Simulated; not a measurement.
# A low-energy model for CoCl3 (honeycomb trihalide sheet): bands, U and J

How strongly is the local Coulomb interaction screened in CoCl3 (honeycomb trihalide sheet)?

Program: an electronic-structure code. Level of theory: non-magnetic PBEsol, then constrained RPA, plane waves, PAW. Results are calculated unless marked as measured.

### Step 1. The starting structure

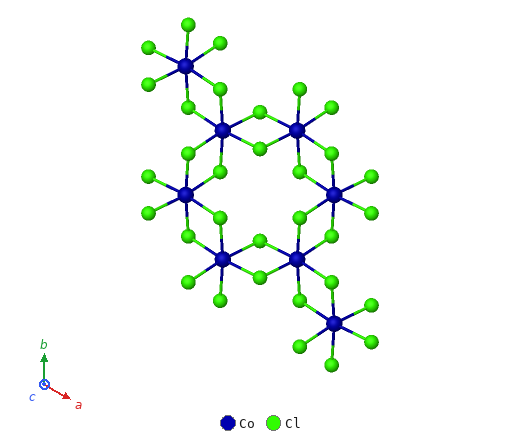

The cell as given, from above (cobalt blue, chlorine green). 2×2×1 cells are drawn. Some periodic images of atoms are drawn too.

The cell holds 8 atoms: 2 Co and 6 Cl. Cell: a = 5.691 Å, b = 5.691 Å, c = 29.299 Å, α = 90.0°, β = 90.0°, γ = 120.0°. Vacuum lies along c.

The structure was relaxed with PBEsol. The structure was generated from a model, not taken from a measurement. The runs that relaxed it are not among those shown. The program's search for lower electronic states was switched off, so nothing shows that the state found is the lowest. The default PAW set here is soft_2. Its files were made with PBE. The Coulomb interaction is cut off across the vacuum.

### Step 2. PBEsol bands and orbital weights

This step: DFT, PBEsol, plane waves, PAW.

Contents of input.yaml:

```yaml
crystal:
  lattice:
    - [4.64664447, -2.32332224, 2.32332224]
    - [-2.32332224, -2.32332224, -4.64664447]
    - [16.91590101, 16.91590101, -16.91590101]
  atoms:
    - { symbol: Co, position: [0.3333333333, 0.6666666667, 0.3199677807] }
    - { symbol: Co, position: [0.6666666667, 0.3333333333, 0.3199677807] }
    - { symbol: Cl, position: [0.3572419695, 0.0, 0.3624162738] }
    - { symbol: Cl, position: [0.0, 0.3572419695, 0.3624162738] }
    - { symbol: Cl, position: [0.6427580305, 0.6427580305, 0.3624162738] }
    - { symbol: Cl, position: [0.6427580305, 0.0, 0.2775192876] }
    - { symbol: Cl, position: [0.0, 0.6427580305, 0.2775192876] }
    - { symbol: Cl, position: [0.3572419695, 0.3572419695, 0.2775192876] }
  periodic: [true, true, false]
kpoints:
  mp_grid: { grid: [6, 6, 1] }
  band_path:
    path:
      - [0.0, 0.0, 0.0]
      - [0.5, 0.0, 0.0]
      - [0.33333333, 0.33333333, 0.0]
      - [0.0, 0.0, 0.0]
    npoints: 10
hamiltonian:
  xc: pbesol
scf:
  occupations: { method: gaussian, width: 0.08 }
  n_extra_bands: 24
  max_iter: 150
  lower_state_search: "off"
output:
  eigenvalues: true
  forces: true
  stress: true
  fatbands: true
  write_density: true
  write_potential: true
  elf: true
  volumetric_format: npy
```

Started as:

```console
$ dft run input.yaml --threads 8 --pin off --max-ram 14745MiB --backend cpu --events-out ev --progress --plain --runs-dir out
```

Numbers of over 12 decimals in the logs are rounded to 6 here.

Output:

```text
Warning: crystal.periodic: the lattice vector that does not repeat stood 1e-7° off the slab's normal, 29.299 Å along it as the deck builds it. The run solves the slab on a vector along the normal, 29.299 Å long, with every atom where it was (on the deck's vector they left 26.81 Å outside them, and the widest stretch free of ions among them is 1.24 Å). A fractional position that the run reports is one of the run's cel [...]
crystal.periodic: the lattice vector that does not repeat stood 1e-7° off the slab's normal, 29.299 Å along it as the deck builds it. The run solves the slab on a vector along the normal, 29.299 Å long, with every atom where it was (on the deck's vector they left 26.81 Å outside them, and the widest stretch free of ions among them is 1.24 Å). A fractional position that the run reports is one of the run's cell, which  [...]
scf.n_extra_bands = 24 over 38 filled bands (N_el = 76.0): the run solves 62 bands
Engine: dft, aarch64-unknown-linux-gnu
Pseudopotentials: kind: paw
Pseudopotential: Co, paw, valence charge 17, recommended cutoff 420 eV (normal), Co.paw
Pseudopotential: Cl, paw, valence charge 7, recommended cutoff 420 eV (normal), Cl.paw
Functional definition: PBEsol
  exchange = pbesol_x
  correlation = pbesol_c
Crystal: 8 atoms, lattice volume = 821.782 Å³
Basis set: ecut = 420 eV, 16153 PW (Γ), exchange–correlation on 80×80×400 points (8 copies of the dense FFT grid, shifted against one another)
Bands: 62, of which v1, the nominal top of the filled ones, is band 38 counted from 1 (37 counted from 0)
Symmetry: 12 space group operations
Space group: P-31m (ITA 162), of the structure as read, at distance tolerance 9.4e-5 Å
k-points: 7 of 36
Non-local potential: Co, projectors of the file, l = 0: 3, l = 1: 2, l = 2: 3, l = 3: 1
Non-local potential: Cl, projectors of the file, l = 0: 2, l = 1: 2, l = 2: 2
PAW form: soft (Blöchl's): semilocal exchange-correlation on the pseudo side does not see the compensation charge
PAW frozen core: Co, regenerated for the run's functional, and the local potential with it (the file was generated under x = pbe(κ = 0.804, μ = 0.219515), c = pbe(β = 0.066725))
PAW frozen core: Cl, regenerated for the run's functional, and the local potential with it (the file was generated under x = pbe(κ = 0.804, μ = 0.219515), c = pbe(β = 0.066725))
PAW one-centre angular grid: Co, 590 points (default); XC on 64 Gauss nodes
PAW one-centre angular grid: Cl, 110 points (default); XC on 64 Gauss nodes
Initial density: superposition of atomic densities (neutral atoms: chi_scale 0, normalization atom), corrected by the library's trained network
Initial wavefunctions: pseudopotential atomic-orbital guess
Functional: x = pbesol(κ = 0.804, μ = 0.123457), c = pbesol(β = 0.046)
SCF iter   1: F=—  HF=-16556.052101 eV  |F-HF|=—  |Δ(HF+E_count)|=         —  Δρ=3.49e-3  dr2=1.88e-1  ethr=1.77e-3  ⟨swp⟩=13.0  Hψ=3286  notcnv=0  defer=67
preconditioner: auto → Resta (q_TF=auto, 1.835 Å⁻¹)  ε∞=1.6  [insulator: Δε(μ)=1.172 eV  Ē_g=12.622 eV  σ=0.080 eV  W_gap=1.00  n_scr=94 (ndim 8)  ℏωp=10.0 eV  f_vac=0.788  D(μ)=0.00/eV (n_scr^D=0)  ε∞_Penn≈1.6  vacuum switching on, ρ_ref=1.2e-2 e/Å³]
SCF iter   2: F=—  HF=-16556.113362 eV  |F-HF|=—  |Δ(HF+E_count)|=   6.13e-2  Δρ=1.15e-2  dr2=8.70e-1  ethr=2.47e-4  ⟨swp⟩=3.0  Hψ=864  notcnv=0  defer=130  recentre
SCF iter   3: F=—  HF=-16556.031998 eV  |F-HF|=—  |Δ(HF+E_count)|=   8.14e-2  Δρ=2.15e-3  dr2=6.45e-2  ethr=2.47e-4  ⟨swp⟩=2.6  Hψ=562  notcnv=0  defer=130
SCF iter   4: F=—  HF=-16556.025236 eV  |F-HF|=—  |Δ(HF+E_count)|=   6.76e-3  Δρ=6.12e-4  dr2=2.70e-3  ethr=8.49e-5  ⟨swp⟩=1.0  Hψ=504  notcnv=0  defer=130
SCF iter   5: F=—  HF=-16556.026409 eV  |F-HF|=—  |Δ(HF+E_count)|=   1.17e-3  Δρ=1.79e-4  dr2=2.90e-4  ethr=3.56e-6  ⟨swp⟩=3.4  Hψ=767  notcnv=0  defer=130
SCF iter   6: F=—  HF=-16556.026348 eV  |F-HF|=—  |Δ(HF+E_count)|=   6.19e-5  Δρ=6.57e-5  dr2=5.28e-5  ethr=3.81e-7  ⟨swp⟩=3.6  Hψ=787  notcnv=0  defer=130
SCF iter   7: F=—  HF=-16556.026218 eV  |F-HF|=—  |Δ(HF+E_count)|=   1.29e-4  Δρ=2.16e-5  dr2=2.59e-6  ethr=6.95e-8  ⟨swp⟩=2.3  Hψ=441  notcnv=0  defer=130
SCF iter   8: F=—  HF=-16556.026219 eV  |F-HF|=—  |Δ(HF+E_count)|=   1.21e-6  Δρ=8.20e-6  dr2=2.92e-7  ethr=3.40e-9  ⟨swp⟩=2.6  Hψ=543  notcnv=0  defer=130
SCF iter   9: F=-16556.026219 eV  HF=-16556.026219 eV  |F-HF|=2.43e-9  |Δ(HF+E_count)|=   7.03e-8  Δρ=1.19e-6  dr2=5.05e-9  ethr=1.32e-10  ⟨swp⟩=34.1  Hψ=5623  notcnv=0
SCF 1 converged in 9 iterations: F = -16556.026219 eV  dr2 = 5.05e-9
  greatest PAW one-centre occupation: 1.000 electrons in one spin orbital (limit 2), on the Co atom at site 1 (counted from 0), in its partial waves of l = 1
NSCF: frozen V_eff on 31 k-points
SCF converged after 9 iterations
Free energy (F): -16556.026219 eV
Harris-Foulkes:  -16556.026219 eV  (|F-HF|=2.43e-9)
Internal energy: -16556.026219 eV  (E = F + TS)
E sigma→0 (E₀):  -16556.026219 eV
Fermi energy:    -5.831769 eV
--- Per-component energies (eV) ---
  E_band       = -1872.874637
  E_kinetic    = 1869.235696
  E_local      = -124444.029198  (includes V_loc(G=0)·N_el)
  E_nonlocal   = 1087.182850
  E_hartree    = 60849.438400
  E_xc         = -948.161950
  E_vxc        = -1133.136136  (∫ρ·V_xc dr)
  E_paw        = -6812.520422  (= ΣΔE_a)
  E_vpaw       = -951.001002  (= ΣTr[D̂ρ^β])
  E_aug_tail   = 0.000726  (compensation charges beyond the density's cutoff)
  E_ewald      = 51841.980248
  E_core_change = 0.847431  (= ΣΔE_core)
  E_smearing   = -0.000000  (= −TS)
  E_closure    = -0.000000  (closes the sum)
  Σ components = -16556.026219   (vs F -16556.026219, Δ=0.00e0)
--- Forces (eV/Å), atoms counted from 1 ---
  atom   1  Co     0.00000000     0.00000000     0.00000000
  atom   2  Co    -0.00000000    -0.00000000    -0.00000000
  atom   3  Cl     0.00267507    -0.00195648     0.00195648
  atom   4  Cl    -0.00195648    -0.00195648    -0.00267507
  atom   5  Cl    -0.00195648     0.00267507     0.00195648
  atom   6  Cl    -0.00267507     0.00195648    -0.00195648
  atom   7  Cl     0.00195648     0.00195648     0.00267507
  atom   8  Cl     0.00195648    -0.00267507    -0.00195648
  max |Σ_I F_I| component: 6.07e-18 eV/Å
--- 2D stress c σ (N/m, compression-positive) ---
       -0.002138       0.001069      -0.001069
        0.001069      -0.002138      -0.001069
       -0.001069      -0.001069      -0.002138
  P = ½ c Tr σ = -0.0032 N/m
--- Band table (eV; the first three rows and the last of 7) ---
  k-point 0: bands = [... 34 lower, -6.9798, -6.8491, -6.6189, -6.6189, -5.2564, -5.2564, -4.8427, -4.8427, ... 20 higher]
  k-point 1: bands = [... 34 lower, -6.9072, -6.7790, -6.6189, -6.5545, -5.2471, -5.2257, -5.0014, -4.8848, ... 20 higher]
  k-point 2: bands = [... 34 lower, -6.9244, -6.7351, -6.6165, -6.4392, -5.2161, -5.1935, -5.1140, -5.0044, ... 20 higher]
  k-point 6: bands = [... 34 lower, -6.7870, -6.7219, -6.5991, -6.5991, -5.2413, -5.1304, -5.1304, -4.8644, ... 20 higher]
  ° read free of the cell's end (the report's vacuum.weakly_bound_levels)
```

Run time: 20 s. Hardware: 8 threads of Arm Neoverse V2, shared host; peak memory 2.4 GiB.

Reading the cycles: dr2 is the Hartree energy of the density residual (eV), the measure of convergence; HF is the Harris–Foulkes estimate of the energy, which meets the free energy F at convergence.

Numbers from this step:

* filled bands: 38
* gap: 1.150 eV
* valence top at: M
* conduction bottom at: Γ
* least direct gap: 1.172 eV

The gap is indirect, with the least direct gap 0.02 eV higher.

Electronic bands along the path, in eV, zero at the Fermi level:

| point | band 35 | band 36 | band 37 | band 38 | band 39 | band 40 | band 41 | band 42 |
| --- | --- | --- | --- | --- | --- | --- | --- | --- |
| Γ | -1.15 | -1.02 | -0.79 | -0.79 | 0.58 | 0.58 | 0.99 | 0.99 |
| M | -1.13 | -0.90 | -0.78 | -0.57 | 0.60 | 0.67 | 0.71 | 0.81 |
| K | -0.96 | -0.89 | -0.77 | -0.77 | 0.59 | 0.70 | 0.70 | 0.97 |
| Γ | -1.15 | -1.02 | -0.79 | -0.79 | 0.58 | 0.58 | 0.99 | 0.99 |

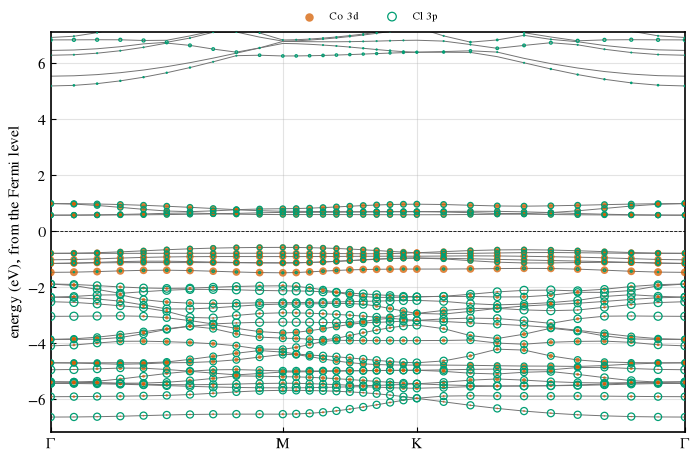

Electronic bands along the path; dots are coloured as in the legend, and their area grows with the weight.

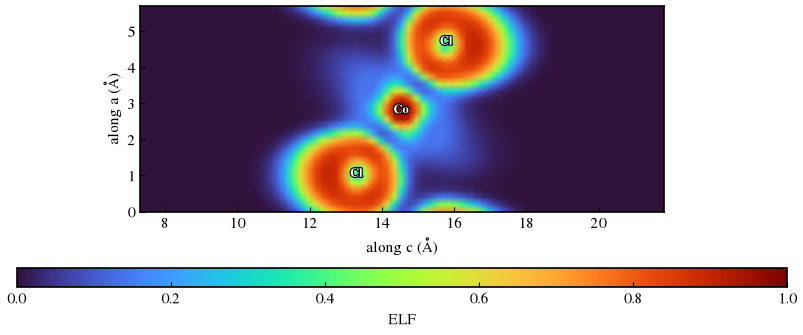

ELF in the ca plane at fractional y = 0.333, with atoms of Co and Cl within 0.2 Å of it. It is the smooth field of the valence electrons, not physical close to the nuclei. The map starts off the cell's origin, so that atoms lie inside it. The far vacuum is left out of the map.

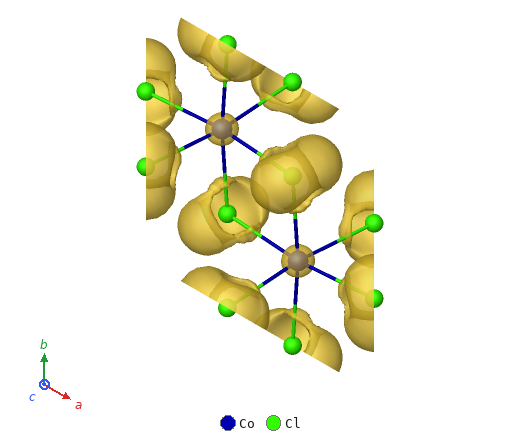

Surface of ELF = 0.85.

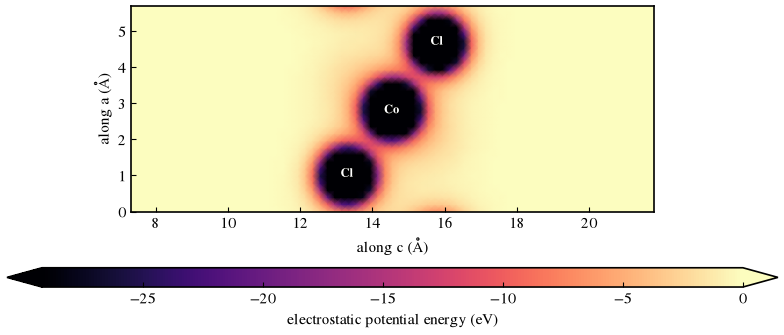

Electrostatic potential energy in the ca plane at fractional y = 0.333, with atoms of Co and Cl within 0.2 Å of it. With pseudopotentials it is smooth inside the atoms' cores, unlike the true potential. The map starts off the cell's origin, so that atoms lie inside it. The far vacuum is left out of the map.

### Step 3. Constrained RPA: Co eg, bands c1 to c4, 6×6×1 mesh, medium accuracy

Constrained RPA screens the interaction with every transition except those inside the target bands, which a later many-body model would treat itself.

This step: constrained RPA on PBEsol, plane waves, PAW.

input.yaml, the sections that differ from step 2:

```yaml
kpoints:
  mp_grid: { grid: [6, 6, 1] }
output:
  crpa:
    kmesh: [6, 6, 1]
    target_bands: [c1, c4]
    projections: [{ species: Co, l: d, shell: 3, orbitals: [dz2, dx2-y2] }]
  local_orbitals:
    kmesh: [12, 12, 1]
    orbitals: [{ species: Co, l: d, shell: 3, orbitals: [dz2, dx2-y2] }]
    window: { bands: [c1, c4] }
    seedname: lo
# crystal, hamiltonian, scf: as in step 2
```

Output:

```text
[...]
Crystal: 8 atoms, lattice volume = 821.782 Å³
Basis set: ecut = 420 eV, 16153 PW (Γ)
Bands: 62, of which v1, the nominal top of the filled ones, is band 38 counted from 1 (37 counted from 0)
Symmetry: 12 space group operations
[...]
k-points: 7 of 36
[...]
SCF iter   1: F=—  HF=-16556.052087 eV  |F-HF|=—  |Δ(HF+E_count)|=         —  Δρ=3.49e-3  dr2=1.88e-1  ethr=1.77e-3  ⟨swp⟩=13.0  Hψ=3286  notcnv=0  defer=67
[...]
SCF iter   9: F=-16556.026342 eV  HF=-16556.026342 eV  |F-HF|=2.12e-9  |Δ(HF+E_count)|=   2.32e-9  Δρ=1.21e-6  dr2=5.32e-9  ethr=1.32e-10  ⟨swp⟩=24.1  Hψ=3489  notcnv=0
SCF 1 converged in 9 iterations: F = -16556.026342 eV  dr2 = 5.32e-9
[...]
NSCF: frozen V_eff on 22 k-points
[...]
cRPA screening: q 1/36
cRPA screening: q 2/36
cRPA screening: q 6/36 (q-point 3)
cRPA screening: q 10/36 (q-point 4)
cRPA screening: q 12/36 (q-point 8)
cRPA screening: q 14/36 (q-point 9)
cRPA screening: q 18/36 (q-point 10)
cRPA screening: q 22/36 (q-point 11)
cRPA screening: q 26/36 (q-point 12)
cRPA screening: q 28/36 (q-point 15)
cRPA screening: q 30/36 (q-point 16)
cRPA screening: q 34/36 (q-point 17)
cRPA screening: q 36/36 (q-point 22)
SCF converged after 9 iterations
Free energy (F): -16556.026342 eV
[...]
Internal energy: -16556.026342 eV  (E = F + TS)
E sigma→0 (E₀):  -16556.026342 eV
Fermi energy:    -5.831729 eV
[...]
--- Band table (eV; the first three rows and the last of 7) ---
  k-point 0: bands = [... 34 lower, -6.9797, -6.8490, -6.6189, -6.6189, -5.2563, -5.2563, -4.8426, -4.8426, ... 20 higher]
  k-point 1: bands = [... 34 lower, -6.9072, -6.7790, -6.6188, -6.5544, -5.2470, -5.2256, -5.0013, -4.8848, ... 20 higher]
  k-point 2: bands = [... 34 lower, -6.9244, -6.7350, -6.6165, -6.4392, -5.2160, -5.1934, -5.1140, -5.0044, ... 20 higher]
  k-point 6: bands = [... 34 lower, -6.7870, -6.7219, -6.5990, -6.5990, -5.2413, -5.1304, -5.1304, -4.8644, ... 20 higher]
  ° read free of the cell's end (the report's vacuum.weakly_bound_levels)
  °? not known for the slab's own: over its row's bound_up_to_ev there, or no deeper under its free states than its continued_xc_part_ev in size
--- cRPA (band scheme, projected local orbitals): target bands 39..42 (1-based), 4 Wannier function(s), 6×6×1 mesh, 84 bands' worth read of 89 solved, ecut_chi 136.0 eV, v(q+G=0) probe_charge, pair densities all_electron ---
  χ-basis size per q: N_G = 2928..2995
  window electrons = 0.0000, filled by tetrahedron_uncorrected; constrained ε̄⁻¹(q = 0, 0) head = 0.646021; min gauge Gram eig = 0.4581
  Kanamori averages over each shell's own Wannier functions (sites counted from 0, functions from 1):
  Each shell's averages of U are screened by what lies outside the whole window alone: parameters of one model of all the shells.
    Site 0, 3D, 2 of 5 d orbitals (Wannier functions 1, 2; wannier90's mr 1, 4):
      screened: U = 2.8121 eV, U' = 2.1322 eV, J = 0.3399 eV
      screened, to within: U = 6.7e-3 eV, U' = 6.7e-3 eV, J = 5.1e-4 eV
      bare: V = 13.3579 eV, V' = 12.2013 eV, J = 0.5783 eV
    Site 1, 3D, 2 of 5 d orbitals (Wannier functions 3, 4; wannier90's mr 1, 4):
      screened: U = 2.8121 eV, U' = 2.1322 eV, J = 0.3399 eV
      screened, to within: U = 6.7e-3 eV, U' = 6.7e-3 eV, J = 5.1e-4 eV
      bare: V = 13.3579 eV, V' = 12.2013 eV, J = 0.5783 eV
  Hermiticity witness max|P − P†| over intra, direct and exchange elements: 7.11e-15 eV (screened), 1.78e-15 eV (bare)
  Reality witness max|Im| over intra, direct and exchange elements: 1.19e-16 eV (screened), 3.22e-16 eV (bare)
```

Elapsed: 11 min, on 8 threads; peak memory 6.9 GiB.

Numbers from this step:

```
U                                                 : 2.812 eV
U prime (inter-orbital)                           : 2.132 eV
J                                                 : 0.3399 eV
bare V                                            : 13.36 eV
bare J                                            : 0.5783 eV
stated bound on U                                 : 0.006653 eV
U over bare V                                     : 0.2105
electrons in the window                           : 0
head of the constrained inverse dielectric matrix : 0.6460
least eigenvalue of the projection's overlap      : 0.4581
target functions                                  : 4
bands in the sums                                 : 84
r.m.s. miss of the model bands                    : 9.76e-7 eV
width of the target bands                         : 0.4137 eV
weight of the projected orbitals in the window    : 0.5346
```

On the Co eg shell, screening brings the on-site interaction from 13.4 eV down to U = 2.81 eV.

Kanamori averages over each shell's functions. Crpa shells, by row:

| site | element | shell | orbitals | U (eV) | U' (eV) | J (eV) | bare V (eV) | bare V' (eV) | bare J (eV) | bound on U (eV) |
| --- | --- | --- | --- | --- | --- | --- | --- | --- | --- | --- |
| 1 | Co | 3D | 2 | 2.812 | 2.132 | 0.3399 | 13.36 | 12.2 | 0.5783 | 0.006653 |
| 2 | Co | 3D | 2 | 2.812 | 2.132 | 0.3399 | 13.36 | 12.2 | 0.5783 | 0.006653 |

Density-density elements U_iijj, eV. U matrix, by row:

| orbital | Co1 dz2 | Co1 dx2-y2 | Co2 dz2 | Co2 dx2-y2 |
| --- | --- | --- | --- | --- |
| Co1 dz2 | 2.812 | 2.132 | 1.543 | 1.533 |
| Co1 dx2-y2 | 2.132 | 2.812 | 1.533 | 1.442 |
| Co2 dz2 | 1.543 | 1.533 | 2.812 | 2.132 |
| Co2 dx2-y2 | 1.533 | 1.442 | 2.132 | 2.812 |

Exchange elements U_ijji, eV. J matrix, by row:

| orbital | Co1 dz2 | Co1 dx2-y2 | Co2 dz2 | Co2 dx2-y2 |
| --- | --- | --- | --- | --- |
| Co1 dz2 | - | 0.34 | 0.014 | 0.019 |
| Co1 dx2-y2 | 0.34 | - | 0.019 | 0.012 |
| Co2 dz2 | 0.014 | 0.019 | - | 0.34 |
| Co2 dx2-y2 | 0.019 | 0.012 | 0.34 | - |

Projected local orbitals of the target window. The electronic bands at the labelled points (eV, zero at the Fermi level; # counts the bands kept):

| point | #1 | #2 | #3 | #4 |
| --- | --- | --- | --- | --- |
| Γ | 0.58 | 0.58 | 0.99 | 0.99 |
| M | 0.60 | 0.67 | 0.71 | 0.81 |
| K | 0.59 | 0.70 | 0.70 | 0.97 |
| Γ | 0.58 | 0.58 | 0.99 | 0.99 |

The same for Kohn-Sham, solved directly:

| point | #1 | #2 | #3 | #4 |
| --- | --- | --- | --- | --- |
| Γ | 0.58 | 0.58 | 0.99 | 0.99 |
| M | 0.60 | 0.67 | 0.71 | 0.81 |
| K | 0.59 | 0.70 | 0.70 | 0.97 |
| Γ | 0.58 | 0.58 | 0.99 | 0.99 |

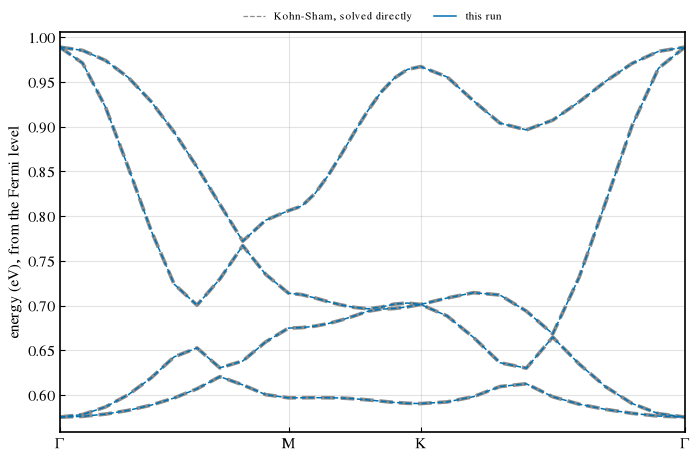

Electronic bands along the path; dashed: Kohn-Sham, solved directly.

Onsite levels, by row:

| orbital | level less Fermi level (eV) |
| --- | --- |
| Co1 dz2 | 0.718 |
| Co1 dx2-y2 | 0.718 |
| Co2 dz2 | 0.718 |
| Co2 dx2-y2 | 0.718 |

Largest distinct elements between sites. Hoppings, by row:

| from | to | cell | distance (Å) | t (eV) |
| --- | --- | --- | --- | --- |
| Co1 dx2-y2 | Co2 dx2-y2 | -1 0 0 | 3.286 | 0.0713 |
| Co2 dx2-y2 | Co1 dx2-y2 | -1 -1 0 | 6.571 | 0.0577 |
| Co2 dz2 | Co1 dz2 | 0 0 0 | 3.286 | 0.055 |
| Co2 dz2 | Co1 dz2 | 1 -1 0 | 6.571 | 0.0417 |
| Co1 dz2 | Co2 dx2-y2 | 0 1 0 | 3.286 | 0.0282 |
| Co1 dx2-y2 | Co2 dz2 | -1 1 0 | 6.571 | -0.0277 |
| Co2 dx2-y2 | Co1 dx2-y2 | 0 0 0 | 3.286 | 0.0225 |
| Co1 dx2-y2 | Co1 dz2 | -1 -1 0 | 5.691 | 0.0142 |
| Co2 dx2-y2 | Co2 dx2-y2 | -2 -1 0 | 9.857 | 0.0138 |
| Co1 dz2 | Co1 dz2 | 0 -1 0 | 5.691 | 0.0115 |
| Co1 dz2 | Co1 dz2 | 1 2 0 | 9.857 | 0.0099 |
| Co2 dx2-y2 | Co1 dx2-y2 | 1 1 0 | 6.571 | 0.0097 |

[end of part 1 of 2]

[Paths, hosts, dates, memory and timing lines, banners, echoed tables and standing remarks are left out of the program output.]

[Logs are printed without paths, hosts, clocks, repeated set-up lines and the standing remarks that a program may print on its own settings, such as how far it seeks lower states.]

[Runs of the session that timed out or met a known fault of the program may be left out.]

[Hosts, paths, dates, database ids (printed as entryN), source tags and the programs' standing remarks are cut or masked in the printed files.]
